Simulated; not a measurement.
**Sn2Pd: one candidate structure**

Where does Sn2Pd go from the start given, cadmium chloride type (R-3m, No. 166)?

Method: DFT PBE, scalar-relativistic, plane waves, PAW.

## 1. The structure to begin with

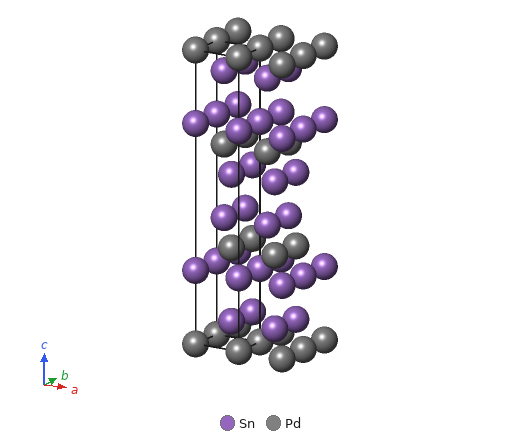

The starting structure, seen slightly off an axis (tin purple, palladium grey). 2×2×1 cells are drawn. Atoms on the faces are drawn again on the opposite ones. The cell drawn here is the conventional one.

As a file:

```cif
data_structure
_symmetry_space_group_name_H-M 'P 1'
_symmetry_Int_Tables_number 1
_cell_length_a 6.0329
_cell_length_b 6.0329
_cell_length_c 6.0329
_cell_angle_alpha 36.030
_cell_angle_beta 36.030
_cell_angle_gamma 36.030
_cell_volume 67.95
loop_
_atom_site_label
_atom_site_type_symbol
_atom_site_fract_x
_atom_site_fract_y
_atom_site_fract_z
_atom_site_occupancy
Sn1 Sn 0.75000 0.75000 0.75000 1
Sn2 Sn 0.25000 0.25000 0.25000 1
Pd1 Pd 0.00000 0.00000 0.00000 1
```

## 2. Quick check of gap, pressure and forces

Input file input.yaml:

```yaml
crystal:
  lattice:
    - [1.8657737737, 1.0772049905, 5.6351140855]
    - [-1.8657737737, 1.0772049905, 5.6351140855]
    - [0.0, -2.154409981, 5.6351140855]
  atoms:
    - { symbol: Sn, position: [0.75, 0.75, 0.75] }
    - { symbol: Sn, position: [0.25, 0.25, 0.25] }
    - { symbol: Pd, position: [0.0, 0.0, 0.0] }
basis:
  ecutwfc: 420
kpoints:
  mp_grid: { grid: [6, 6, 6] }
hamiltonian:
  xc: pbe
scf:
  occupations: { method: gaussian, width: 0.1 }
  lower_state_search: "off"
output:
  forces: true
  stress: true
  eigenvalues: true
```

On the command line:

```
$ dft run input.yaml --threads 1 --pin off --max-ram 2560MiB --backend cpu --events-out ev --progress --plain --runs-dir out
```

The log of the run, cut to the lines that bear on the results:

```text
Warning: RAYON_NUM_THREADS=1 ignored (pool sized by the plan → 1); use --threads N
[...]
Pseudopotentials: kind: paw
Pseudopotential: Sn, paw, valence charge 14, recommended cutoff 420 eV (normal), Sn.paw
Pseudopotential: Pd, paw, valence charge 18, recommended cutoff 420 eV (normal), Pd.paw
Functional definition: PBE
[...]
Crystal: 3 atoms, lattice volume = 67.953 Å³
Basis set: ecut = 420 eV, 1309 PW (Γ), FFT grids on a1−a3, a2−a3, a3, exchange–correlation on 50×50×90 points (8 copies of the dense FFT grid, shifted against one another)
Bands: 28, of which v1, the nominal top of the filled ones, is band 23 counted from 1 (22 counted from 0)
Symmetry: 12 space group operations
[...]
SCF iter   8: F=-19021.109980 eV  HF=-19021.109980 eV  |F-HF|=1.96e-9  |Δ(HF+E_count)|=   4.16e-8  Δρ=3.62e-6  dr2=1.17e-8  ethr=2.17e-10  ⟨swp⟩=7.6  Hψ=3540  notcnv=0
[...]
SCF converged after 8 iterations
Free energy (F): -19021.109980 eV
[...]
E sigma→0 (E₀):  -19021.104604 eV
Entropy (-TS):   -0.010752 eV (-3.584 meV/atom)
Fermi energy:    13.163916 eV
[...]
--- Forces (eV/Å), atoms counted from 1 ---
  atom   1  Sn    -0.00000000     0.00000000     2.26875761
  atom   2  Sn    -0.00000000    -0.00000000    -2.26875761
  atom   3  Pd    -0.00000000     0.00000000    -0.00000000
[...]
--- Stress (GPa, compression-positive) ---
       15.566800       0.000000      -0.000000
        0.000000      15.566800       0.000000
       -0.000000       0.000000      13.130768
  P = ⅓ Tr σ = 14.7548 GPa (147.548 kbar)
--- Band table (eV; the first three rows and the last of 32) ---
[... band rows left out ...]
[...]
```

Wall time 0.97 s (1 thread of AMD EPYC 9R45 (Zen 5), shared host); peak memory 0.39 GiB.

The probe gives pressure 14.8 GPa, largest force 2.27 eV/Å, gap on this mesh none (metal). With stress or forces this large, a rough relaxation on a coarse mesh goes ahead of the careful one.

(Part 1 of 4 ends here.)
